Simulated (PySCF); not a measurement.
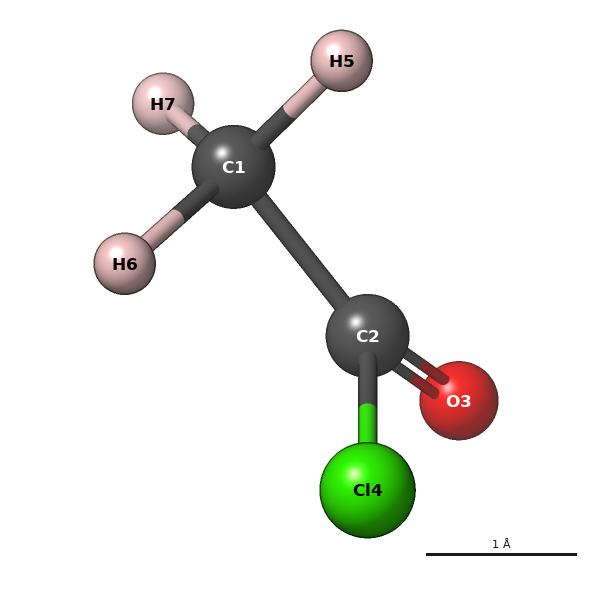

Orthographic view with a scale bar. Geometry: a distorted geometry made from a computed GFN2-xTB structure, not a minimum.

Write Cartesian coordinates in Å in the frame of the picture: x to the right, y up, z towards the viewer, origin at the mean of the atomic positions.

```xyz
7
C2H3ClO
C   -0.40   0.63  -0.03
C    0.49  -0.51  -0.29
O    1.11  -0.94  -1.24
Cl   0.49  -1.54   1.18
H    0.32   1.34   0.58
H   -1.13  -0.02   0.87
H   -0.88   1.05  -1.08
```

Cost: the PBE0/pcSseg-1 NMR shielding run behind this (7 atoms in its input) took 14 s on one thread (processor not recorded).
